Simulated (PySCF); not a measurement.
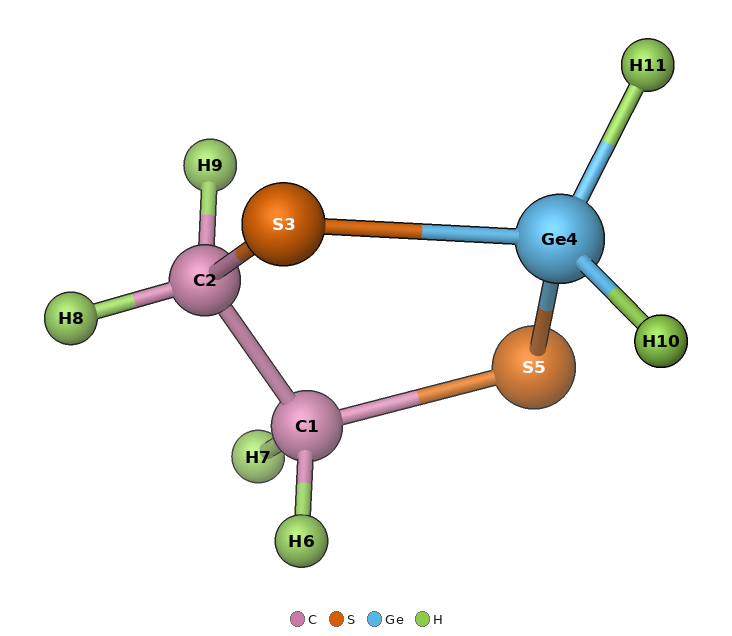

Depth is shown by fading: the farther an atom, the more it takes the colour of the background. The geometry was computed by an optimisation with GFN2-xTB. No frequency run is at hand to confirm it as a minimum.

**How is the 5-membered ring C1–C2–S3–Ge4–S5 puckered?**

It is a twist (half-chair). The Cremer–Pople amplitude Q is 0.53 Å.

**Give the torsion angles round the ring, beginning with the bond from its second to its third atom.**

43°, −13°, −12°, 43°, −63°.

Time and hardware: the TDDFT PBE0/def2-SVPD run behind this (11 atoms in its input) took 23 s on one thread (processor not recorded).
